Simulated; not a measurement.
CH7Si2: several calculations on one system

**1. Relaxation**

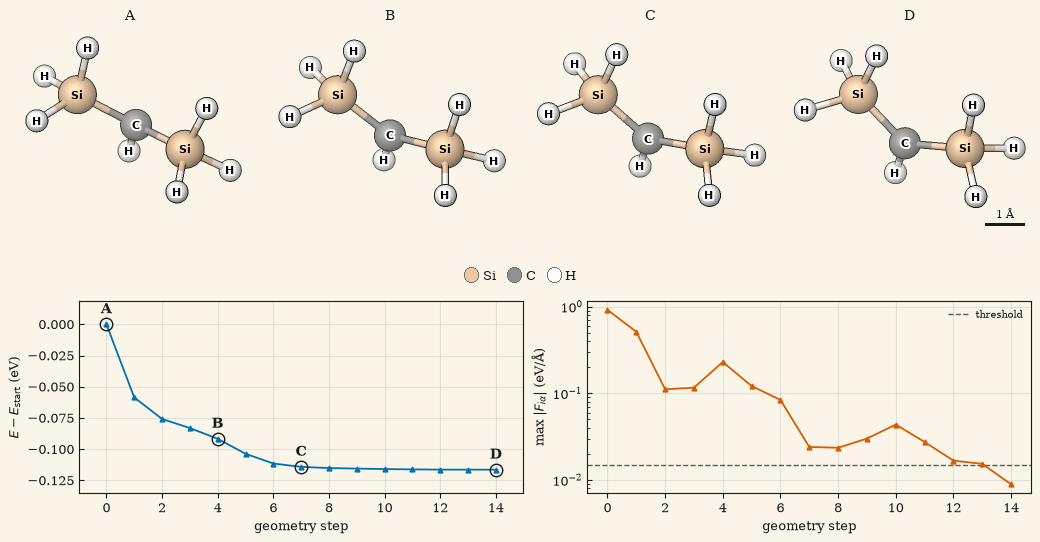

Frames of a relaxation of CH$_{7}$Si$_{2}$ (charge −1), marked on the history of the run. Style: ball-and-stick. Shown from a free direction.

The run was meant to prepare an end point of a later path (torsion) calculation, from a guessed geometry; whether the relaxed structure still is that end point isn't judged here.

These are results of an electronic-structure code, RKS PBE0-D4/def2-SVP, not measurements.

The input:
```yaml
crystal:
  periodic: [false, false, false]
  atoms:
    - { symbol: Si, position_ang: [-1.10862, 0.88093, -0.7409] }
    - { symbol: C, position_ang: [-0.34189, -0.68602, -0.20833] }
    - { symbol: Si, position_ang: [1.13874, -0.72171, 0.85647] }
    - { symbol: H, position_ang: [-2.33856, 0.63796, -1.56123] }
    - { symbol: H, position_ang: [-0.43032, 1.93834, -1.591] }
    - { symbol: H, position_ang: [-1.57203, 1.71269, 0.40691] }
    - { symbol: H, position_ang: [-0.29526, -1.42656, -1.0175] }
    - { symbol: H, position_ang: [1.53756, -2.12609, 1.19429] }
    - { symbol: H, position_ang: [0.91621, -0.05922, 2.17369] }
    - { symbol: H, position_ang: [2.49417, -0.15034, 0.48759] }
total_charge: -1
basis:
  gaussian: { orbitals: def2-SVP }
hamiltonian:
  xc: pbe0
  dispersion: d4
relax:
  f_tol: 0.015
  max_steps: 40
output:
  orbitals: {}
```

Command:
```bash
dft run input.yaml --threads 1 --pin off --max-ram 2048MiB --backend cpu --events-out ev --progress --plain --runs-dir out
```

Question: What happens along the run?

Answer: H7 moves most after the best rigid fit: 0.75 Å. By element the largest moves are H 0.75 Å, C 0.62 Å, Si 0.04 Å. Among the contacts that change: C2–Si3 1.824 → 1.785 Å, Si1–H4 1.498 → 1.534 Å, Si1–H6 1.491 → 1.513 Å, Si1–H5 1.517 → 1.535 Å. Among the angles between lasting bonds that change: C2–Si1–H4 111.4° → 118.1°, C2–Si1–H5 125.1° → 118.9°, Si1–C2–H7 112.5° → 117.8°. After 14 geometry steps the energy has fallen by 0.116 eV. Largest force component: 0.92 eV/Å at the start, 0.0089 eV/Å at the end. Cost: 43 s on 1 thread of Arm Neoverse V1, on a shared host, peak memory 0.16 GiB. From step 0 to 4: C2 moves most (0.33 Å), energy −0.092 eV. From step 4 to 7: H7 moves most (0.22 Å), energy −0.022 eV. From step 7 to 14: H7 moves most (0.26 Å), energy −0.002 eV.

Limits of the set-up: the basis has no diffuse functions, which an anion needs.

**2. Relaxation**

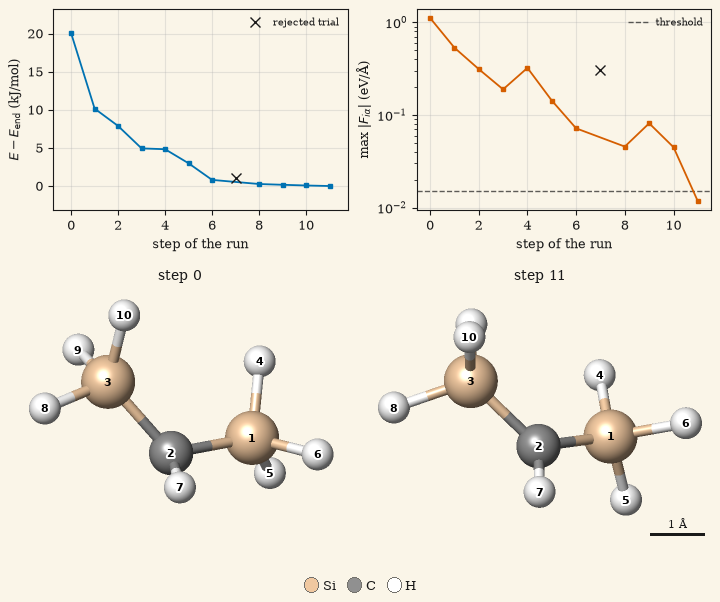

First and last geometry of a relaxation of CH₇Si₂ (charge −1), with the history of the run. Style: ball-and-stick. Shown from a free direction.

The run was meant to prepare an end point of a later path (torsion) calculation, from a guessed geometry; whether the relaxed structure still is that end point isn't judged here.

Level of theory: RKS PBE0-D4/def2-SVP.

Input file:
```yaml
crystal:
  periodic: [false, false, false]
  atoms:
    - { symbol: Si, position_ang: [-1.10862, 0.88093, -0.7409] }
    - { symbol: C, position_ang: [-0.34189, -0.68602, -0.20833] }
    - { symbol: Si, position_ang: [-1.01208, -2.30661, -0.7102] }
    - { symbol: H, position_ang: [-2.33856, 0.63796, -1.56123] }
    - { symbol: H, position_ang: [-0.43032, 1.93834, -1.591] }
    - { symbol: H, position_ang: [-1.57203, 1.71269, 0.40691] }
    - { symbol: H, position_ang: [-0.03581, -0.6663, 0.84583] }
    - { symbol: H, position_ang: [-0.17269, -3.43273, -0.18796] }
    - { symbol: H, position_ang: [-1.02334, -2.49132, -2.18981] }
    - { symbol: H, position_ang: [-2.39172, -2.82851, -0.35813] }
total_charge: -1
basis:
  gaussian: { orbitals: def2-SVP }
hamiltonian:
  xc: pbe0
  dispersion: d4
relax:
  f_tol: 0.015
  max_steps: 40
```

Run as
```bash
dft run input.yaml --threads 1 --pin off --max-ram 2048MiB --backend cpu --events-out ev --progress --plain --runs-dir out
```

Question: Read the history and describe the run.

Answer: It converged. The atom that moves furthest after the best rigid fit is H9 (0.82 Å). Largest moves by element: H 0.82 Å, C 0.27 Å, Si 0.10 Å. Near-neighbour distances that change, for instance: Si1–H6 1.491 → 1.536 Å, C2–Si3 1.824 → 1.786 Å, Si3–H8 1.498 → 1.531 Å, Si3–H9 1.491 → 1.514 Å. Bond angles that change, for instance: C2–Si1–H5 125.1° → 116.8°, C2–Si1–H6 112.6° → 120.1°, C2–Si3–H8 111.5° → 117.0°. Over 10 accepted moves (11 points after the start) the energy falls by 20.0 kJ/mol. Largest force component: 1.1 eV/Å at the start, 0.012 eV/Å at the end. The line search rejected the trial step at point 7 of the run, counted from 0. Cost: 36 s on 1 thread of Arm Neoverse V1 (shared host), peak memory 0.16 GiB.

Limits of the set-up: the basis has no diffuse functions, which an anion needs.

**3. Path**

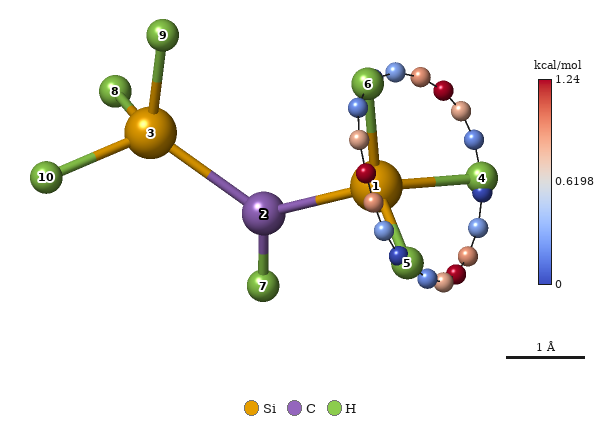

A nudged-elastic-band calculation for CH₇Si₂ (charge −1). Images are numbered from 0 (start) to 6 (end). The start is drawn whole; smaller spheres mark the moving atoms (H) in the later images, joined by lines and coloured by the energy of the image relative to the start. A ball-and-stick model, seen at a tilt.

Method: RKS PBE0-D4/def2-SVP. Run with 5 movable images; climbing image; force threshold 0.03 eV/Å; iteration limit 60; starting path by image-dependent pair potential.

What moves, how far, and at what cost in energy?

The motion is a rotation about the Si1–C2 bond by about 115°. No bond forms or breaks between the ends. Among the angles between lasting bonds that change up to the highest image: C2–Si1–H5 118.9° → 111.5°, C2–Si1–H6 112.3° → 119.1°. The barrier is about 1.24 kcal/mol in both directions, with image 3 at the top; the ends have nearly the same energy. The band converged in 6 iterations, with a climbing image at the top. At the top, the vibrational analysis gives one imaginary mode (147i cm⁻¹), as a transition state must have.

Limits of the set-up: the basis has no diffuse functions, which an anion needs.
